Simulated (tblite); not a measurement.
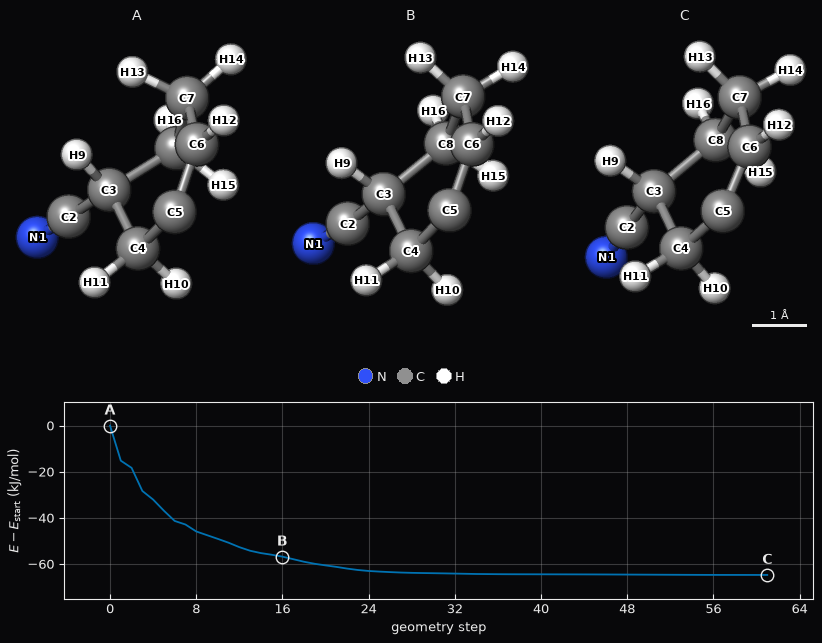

Frames of a relaxation of C7H8N (multiplicity 2), marked on the history of the run. Style: ball-and-stick. Shown from a free direction.

Level of theory: GFN2-xTB geometry optimisation, gas phase (tblite). 

> Describe the path.

Over 61 geometry steps the energy falls by 64.7 kJ/mol. The atom that moves furthest after the best rigid fit is N1 (0.55 Å). Largest moves by element: N 0.55 Å, H 0.51 Å, C 0.28 Å. Near-neighbour distances that change, for instance: C3–C4 1.508 → 1.561 Å, C7–H13 1.141 → 1.094 Å, C6–C7 1.480 → 1.527 Å, C4–C5 1.494 → 1.458 Å. Among the angles between lasting bonds that change: C3–C8–C7 102.2° → 110.8°, C4–C5–C6 122.3° → 130.7°, C8–C7–H13 103.7° → 110.5°. The run took 0.32 s on 1 thread of INTEL(R) XEON(R) PLATINUM 8581C CPU @ 2.10GHz (shared host). From step 0 to 16: H13 moves most (0.38 Å), energy −56.8 kJ/mol. From step 16 to 61: N1 moves most (0.44 Å), energy −7.93 kJ/mol.

| step | E − E(0), kJ/mol |
| --- | --- |
| 0 | 0.00 |
| 1 | -15.19 |
| 2 | -18.30 |
| 3 | -28.32 |
| 4 | -32.05 |
| 5 | -36.88 |
| 6 | -41.32 |
| 7 | -42.86 |
| 8 | -45.87 |
| 9 | -47.48 |
| 10 | -49.08 |
| 13 | -54.23 |
| 15 | -55.97 |
| 18 | -59.00 |
| 21 | -61.23 |
| 23 | -62.58 |
| 26 | -63.50 |
| 29 | -63.90 |
| 31 | -64.05 |
| 34 | -64.32 |
| 37 | -64.42 |
| 40 | -64.45 |
| 42 | -64.47 |
| 45 | -64.51 |
| 48 | -64.57 |
| 50 | -64.61 |
| 53 | -64.67 |
| 56 | -64.71 |
| 58 | -64.72 |
| 61 | -64.73 |

Hardware used: one thread of Intel Xeon Platinum 8581C. The machine was shared with other jobs.
